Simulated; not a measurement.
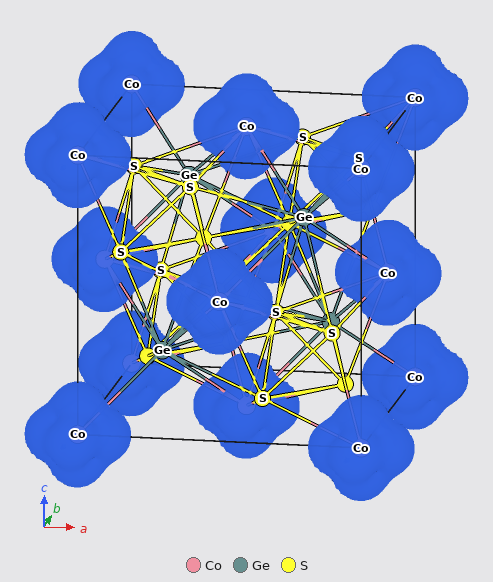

The picture shows: CoGeS4. Isosurface of the magnetisation density (up minus down) at +0.02 e/Å³ (blue), seen slightly off an axis. Sticks mark near contacts.

Space group F-43m; started from the MgInCu4_216 prototype, which need not be the ambient phase; spin-polarised.

These are results of an electronic-structure code, DFT PBE, scalar-relativistic, plane waves, PAW, not measurements.

The density is the valence pseudo-density of a PAW calculation; it isn't the true density close to the nuclei.

Q: Where is the spin, and how is it ordered?

A: The largest spin moments sit on Co: +2.1 μB (×4) in one cell of 24 atoms: parallel main moments, as they must be, since the calculation's own cell holds one magnetic site. The cell of the calculation (6 atoms) carries 2.2 μB of net spin moment.

Cost: the PBE cell relaxation behind this (6 atoms in its input) took 2.8 min (wall time) on one thread of Arm Neoverse V2, with a peak memory of 0.57 GiB. The host was shared, and the program was a development build.
